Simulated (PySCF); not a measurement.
# C6H14O: spin–spin coupling calculation

C6H14O, computed with B3LYP/6-31G* H:pcJ-1 indirect spin-spin coupling, non-relativistic, gas phase (PySCF 2.14.0).

The geometry comes from this level: GFN2-xTB.

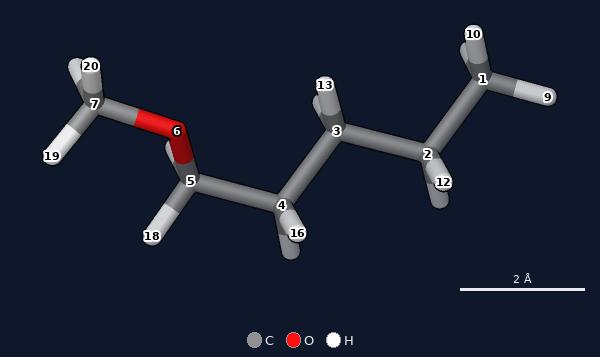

The structure as given in the input (stick view, seen at an oblique angle; atoms are numbered from 1 in the order of the input). Bond lengths as drawn: C–C 1.52 to 1.53 Å, C–H 1.09 to 1.10 Å and C–O 1.40 to 1.41 Å.

### Input file
```
{"job": {"xc": "B3LYP", "basis": {"default": "6-31G*", "H": "pcJ-1"}, "nuclei": ["H", "F", "P", "Si", "B"], "kind": "j"}, "charge": 0, "multiplicity": 1}
C     -3.239643     0.457979    -0.500930
C     -2.167600    -0.572541    -0.168291
C     -0.789892     0.069310    -0.030234
C      0.292778    -0.957862     0.290360
C      1.672498    -0.316275     0.383139
O      2.041293     0.171044    -0.887671
C      3.289560     0.806533    -0.891437
H     -3.293342     1.217028     0.276605
H     -4.215075    -0.015677    -0.585715
H     -3.013784     0.950638    -1.444034
H     -2.426331    -1.077584     0.765710
H     -2.136019    -1.328812    -0.955615
H     -0.524778     0.572701    -0.960880
H     -0.819794     0.821857     0.761784
H      0.072350    -1.452164     1.238710
H      0.318297    -1.714965    -0.494721
H      1.659411     0.510597     1.111868
H      2.413582    -1.056535     0.727412
H      4.088154     0.120733    -0.578682
H      3.472620     1.133387    -1.913168
H      3.296796     1.677549    -0.222701
```

The first line tells a small driver script what to run in PySCF; the rest is the geometry in Å.

Machine: 1 CPU thread, shared host.

Launch command:
```bash
OMP_NUM_THREADS=1 python <driver script> task.json out
```

### What the program printed
```
coarse grid: 16288 points
cycle   1  E = -312.2487840442  dE =  5.111e-01  |g| = 6.904e-01  |ddm| = 3.496e+00
cycle   2  E = -312.1321395526  dE =  1.166e-01  |g| = 1.028e+00  |ddm| = 1.642e+00
cycle   3  E = -312.3569956019  dE = -2.249e-01  |g| = 1.127e-01  |ddm| = 1.064e+00
cycle   4  E = -312.3592855785  dE = -2.290e-03  |g| = 4.104e-02  |ddm| = 1.126e-01
cycle   5  E = -312.3596771349  dE = -3.916e-04  |g| = 5.490e-03  |ddm| = 3.786e-02
cycle   6  E = -312.3596834630  dE = -6.328e-06  |g| = 2.022e-03  |ddm| = 6.649e-03
final grid: 153664 points
cycle   7  E = -312.3037778891  dE = -5.718e-05  |g| = 8.704e-03  |ddm| = 2.659e-02
cycle   8  E = -312.3037682754  dE =  9.614e-06  |g| = 1.067e-02  |ddm| = 1.691e-02
cycle   9  E = -312.3037976413  dE = -2.937e-05  |g| = 7.161e-04  |ddm| = 9.505e-03
cycle  10  E = -312.3037977313  dE = -8.995e-08  |g| = 2.855e-04  |ddm| = 8.659e-04
cycle  11  E = -312.3037977465  dE = -1.518e-08  |g| = 6.728e-05  |ddm| = 2.744e-04
cycle  12  E = -312.3037977474  dE = -9.798e-10  |g| = 1.604e-05  |ddm| = 6.364e-05
```

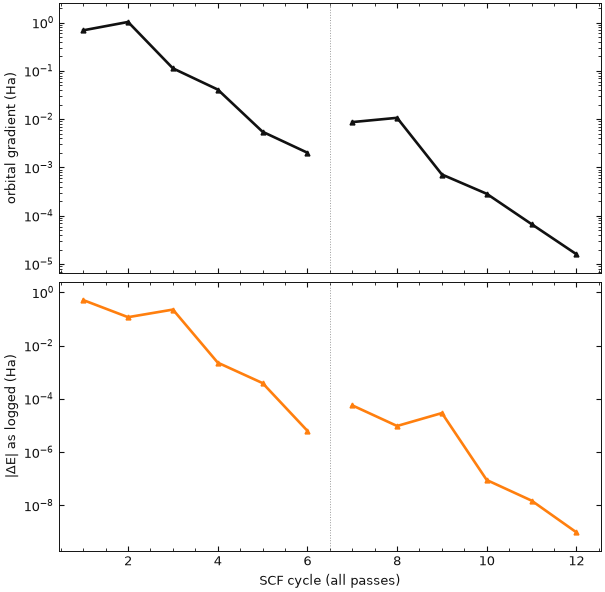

Convergence of the self-consistent field: orbital gradient and size of the energy change against the SCF cycle. The dotted line marks the change from a coarse to the final integration grid. The first 6 cycles use a coarse grid, the final grid takes over at cycle 7, and the field converges after 12 cycles in all.

```
converged SCF energy = -312.3037977474

Indirect spin-spin couplings (Hz)
  i      j    bonds     total        FC       PSO       DSO        SD
  7 H    8 H    2    -13.724   -13.176     2.215    -2.763         -
  7 H    9 H    2    -13.330   -12.811     2.144    -2.662         -
  7 H   10 H    3      3.851     3.994     0.398    -0.541         -
  7 H   11 H    3     14.348    15.293     1.933    -2.878         -
  7 H   12 H    4     -0.374    -0.255     0.276    -0.395         -
  7 H   13 H    4      0.160    -0.263    -0.996     1.420         -
  7 H   15 H    5     -0.171     0.128     0.767    -1.066         -
  7 H   17 H    6     -0.176     0.030     0.540    -0.745         -
  7 H   18 H    8     -0.156     0.001     0.385    -0.541         -
  8 H    9 H    2    -13.737   -13.187     2.216    -2.766         -
  8 H   10 H    3      3.662     3.802     0.355    -0.495         -
  8 H   11 H    3      3.469     3.617     0.371    -0.520         -
  8 H   12 H    4     -0.664    -0.221     0.999    -1.441         -
  8 H   13 H    4     -0.683    -0.228     1.008    -1.463         -
  8 H   14 H    5     -0.332    -0.119     0.588    -0.801         -
  8 H   15 H    5     -0.320    -0.119     0.566    -0.768         -
  8 H   18 H    8     -0.176     0.005     0.445    -0.625         -
  8 H   20 H    8     -0.151     0.000     0.370    -0.522         -
  9 H   10 H    3     14.319    15.264     1.934    -2.879         -
  9 H   11 H    3      4.119     4.245     0.366    -0.491         -
  9 H   12 H    4      0.167    -0.272    -1.012     1.452         -
  9 H   13 H    4     -0.395    -0.247     0.321    -0.468         -
  9 H   14 H    5     -0.176     0.132     0.783    -1.090         -
  9 H   17 H    6     -0.205     0.022     0.581    -0.807         -
 10 H   11 H    2    -12.866   -12.547     1.810    -2.128         -
 10 H   12 H    3     13.026    13.910     1.816    -2.700         -
 10 H   13 H    3      4.031     4.070     0.231    -0.270         -
 10 H   14 H    4      0.190    -0.257    -1.019     1.465         -
 10 H   15 H    4     -0.313    -0.232     0.220    -0.302         -
 10 H   17 H    5     -0.195    -0.016     0.525    -0.704         -
 10 H   18 H    7     -0.199    -0.005     0.486    -0.680         -
 10 H   19 H    7     -0.224    -0.006     0.529    -0.747         -
 10 H   20 H    7     -0.176    -0.005     0.426    -0.597         -
 11 H   12 H    3      3.889     3.906     0.202    -0.219         -
 11 H   13 H    3     12.426    13.327     1.832    -2.733         -
 11 H   14 H    4     -0.355    -0.245     0.280    -0.391         -
 11 H   15 H    4      0.266    -0.239    -1.140     1.646         -
 11 H   16 H    5     -0.191     0.097     0.757    -1.045         -
 11 H   17 H    5     -0.280    -0.076     0.585    -0.789         -
 11 H   18 H    7     -0.172     0.000     0.414    -0.586         -
 11 H   20 H    7     -0.187    -0.000     0.453    -0.639         -
 12 H   13 H    2    -12.750   -12.548     1.573    -1.776         -
 12 H   14 H    3     13.152    14.025     1.794    -2.667         -
 12 H   15 H    3      3.884     3.861     0.117    -0.094         -
 12 H   16 H    4     -0.320    -0.278     0.063    -0.104         -
 12 H   17 H    4     -1.111    -0.583     1.104    -1.632         -
 12 H   18 H    6     -0.233     0.057     0.659    -0.949         -
 13 H   14 H    3      4.045     4.053     0.190    -0.199         -
 13 H   15 H    3     12.174    13.040     1.798    -2.664         -
 13 H   16 H    4      0.241    -0.304    -1.213     1.758         -
 13 H   17 H    4     -0.567    -0.158     0.894    -1.304         -
 13 H   18 H    6     -0.268    -0.009     0.611    -0.871         -
 13 H   19 H    6     -0.220     0.002     0.490    -0.713         -
 14 H   15 H    2    -13.577   -13.291     1.733    -2.019         -
 14 H   16 H    3      1.368     1.416     0.283    -0.332         -
 14 H   17 H    3      3.403     3.336     0.007     0.060         -
 14 H   18 H    5     -0.416    -0.146     0.641    -0.911         -
 14 H   19 H    5     -0.285     0.143     0.993    -1.421         -
 14 H   20 H    5     -0.453    -0.151     0.713    -1.014         -
 15 H   16 H    3     11.645    12.552     1.780    -2.687         -
 15 H   17 H    3      3.067     3.129     0.241    -0.303         -
 15 H   18 H    5     -0.227    -0.009     0.447    -0.666         -
 15 H   19 H    5     -0.365    -0.088     0.600    -0.877         -
 15 H   20 H    5     -0.324     0.094     0.935    -1.353         -
 16 H   17 H    2     -8.726    -8.430     1.496    -1.791         -
 16 H   18 H    4      0.539     0.724     0.442    -0.627         -
 16 H   19 H    4     -1.029    -0.408     1.231    -1.852         -
 16 H   20 H    4      0.589     0.108    -1.103     1.584         -
 17 H   18 H    4      0.600     0.150    -1.023     1.474         -
 17 H   19 H    4     -1.069    -0.445     1.247    -1.870         -
 17 H   20 H    4      0.490     0.718     0.538    -0.766         -
 18 H   19 H    2    -11.677   -11.041     2.005    -2.641         -
 18 H   20 H    2     -8.852    -8.313     1.893    -2.432         -
 19 H   20 H    2    -11.736   -11.104     1.997    -2.629         -
```

### Summary

- outcome: converged
- total energy: −312.303798 hartree
- HOMO: −6.85 eV
- LUMO: 1.49 eV
- dipole moment: 1.06 D
- wall time: 47 s
- peak memory: 1.1 GiB

Hardware: one thread of Arm Neoverse V1. The machine was shared with other jobs.
